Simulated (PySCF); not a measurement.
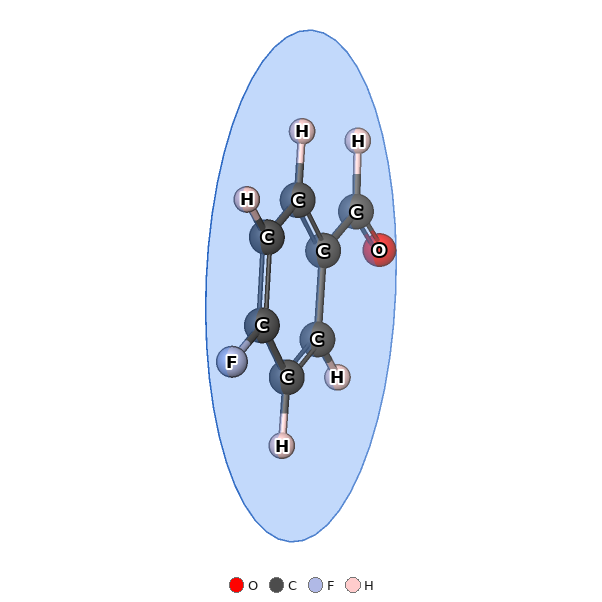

All proper rotation axes (lines) and mirror planes (discs) of the structure are drawn in. Depth is shown by fading: the farther an atom, the more it takes the colour of the background. The computed structure is the end point of a GFN2-xTB optimisation. No frequency run is at hand to confirm it as a minimum.

Q: Name the symmetry elements and the point group.

A: It has 1 mirror plane. Point group Cs. The group has 2 operations. The geometry is achiral, and symmetry allows a dipole moment.

Timing: the TDDFT CAM-B3LYP/def2-SVPD run behind this (14 atoms in its input) took 44 s (wall time) on one thread (processor not recorded).
